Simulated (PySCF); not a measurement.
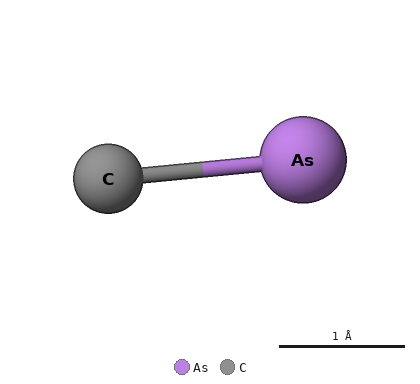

A diatomic species, drawn at its CCSD(T)/STO-3G (ROHF) bond length. State: neutral, doublet. Singly occupied orbitals: σ↑. Program: PySCF 2.14.0; non-relativistic.

Give the equilibrium distance and the harmonic wavenumber with CCSD(T)/STO-3G (ROHF); HF/STO-3G (ROHF); MN15/STO-3G (UKS); MP2/STO-3G (ROHF); PBE/STO-3G (UKS); PBE0/STO-3G (UKS); PW91/STO-3G (UKS); TPSS/STO-3G (UKS).

The species is CAs.

| level | r_e (Å) | ω_e (cm⁻¹) |
| --- | --- | --- |
| CCSD(T)/STO-3G (ROHF) | 1.593 | 1078 |
| HF/STO-3G (ROHF) | 1.515 | 1340 |
| MN15/STO-3G (UKS) | 1.520 | 1215 |
| MP2/STO-3G (ROHF) | 1.617 | 974 |
| PBE/STO-3G (UKS) | 1.532 | 1153 |
| PBE0/STO-3G (UKS) | 1.530 | 1184 |
| PW91/STO-3G (UKS) | 1.531 | 1152 |
| TPSS/STO-3G (UKS) | 1.530 | 1160 |

The run warned: fragment energies failed.
